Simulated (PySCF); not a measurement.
## Electronic structure of C7H8N2 (SMILES CCc1ccc(C#N)[nH]1) in real space

Input

```
{"job": {"kind": "uv", "xc": "PBE0", "basis": "def2-SVPD", "nstates": 6, "ntriplets": 2}, "charge": 0, "multiplicity": 1}
C     -2.426498    -0.302363     0.356894
C     -1.513792     0.807161    -0.174375
C     -0.110786     0.328740    -0.320817
C      0.530792    -0.240188    -1.400691
C      1.836789    -0.556752    -1.008947
C      1.966195    -0.172703     0.314937
C      3.068387    -0.258555     1.166514
N      3.975607    -0.326411     1.868970
N      0.766331     0.360049     0.710888
H     -2.419726    -1.151871    -0.321490
H     -3.446910     0.061179     0.447959
H     -2.091151    -0.641587     1.334743
H     -1.542176     1.659034     0.510323
H     -1.878392     1.140121    -1.147298
H      0.103240    -0.403872    -2.370025
H      2.600248    -1.010605    -1.609075
H      0.574845     0.720653     1.631581
```

Launched as:

```sh
OMP_NUM_THREADS=1 python probes_run.py task.json out
```

Geometry: GFN2-xTB.

Theory: PySCF 2.14.0, PBE0/def2-SVPD, SCF density, gas phase.

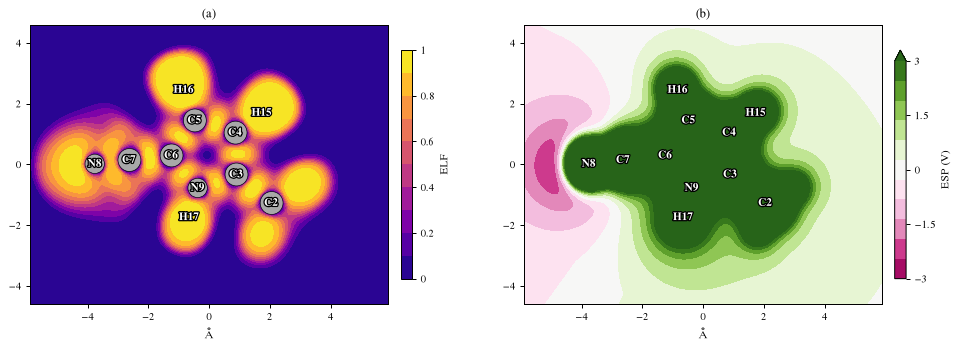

Figure 1. (a) ELF; (b) molecular electrostatic potential on the plane of atoms C3, C4 and H15. Grey discs cover the atomic cores in the ELF map.

**Interpret the plot.**

- The plane passes through C, N and H nuclei.
- C–N (1.15 Å): the ELF peaks at about 0.85 between the atoms: a multiple bond.
- C–C (1.38 Å): the ELF peaks at about 0.95 between the atoms: a covalent bond.
- N–H (1.01 Å): the ELF climbs to about 1 towards the hydrogen, as it does in any bond to H (an ordinary covalent bond to hydrogen).
- C–C (1.49 Å): the ELF peaks at about 0.95 between the atoms: localised, covalent bonding.
- C–H (1.07 Å): the ELF climbs to about 1 towards the hydrogen (a covalent bond by its length).
- The ELF also peaks beside N8, away from the bonds: lone-pair regions.
- In this plane, outside the dense part of the molecule, the potential is most negative (−2.4 V) near N8.

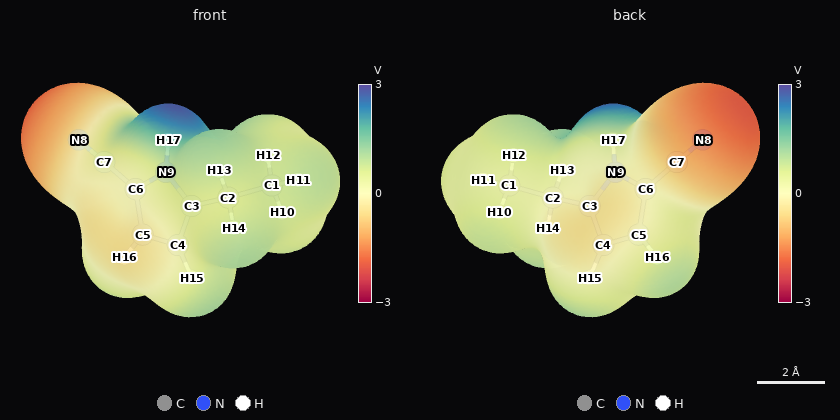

Figure 2. The electrostatic potential painted on the density surface at 0.002 e/bohr³, seen from the front and from behind; red is negative and blue positive.

**Describe the electrostatic potential map.**

The most negative region (about −2.0 V, or −46 kcal/mol for a unit charge) lies over N8, the most positive (about +2.8 V, or +65 kcal/mol for a unit charge) over H17. N8 is a likely acceptor of a hydrogen bond.

**How polar is the molecule by this calculation?**

Its dipole moment is 5.30 D.

The TDDFT PBE0/def2-SVPD run behind this (17 atoms in its input) took 51 s of wall time on one thread of Arm Neoverse V1, with a peak memory of 0.93 GiB. The host was shared with other jobs, which can slow a run.
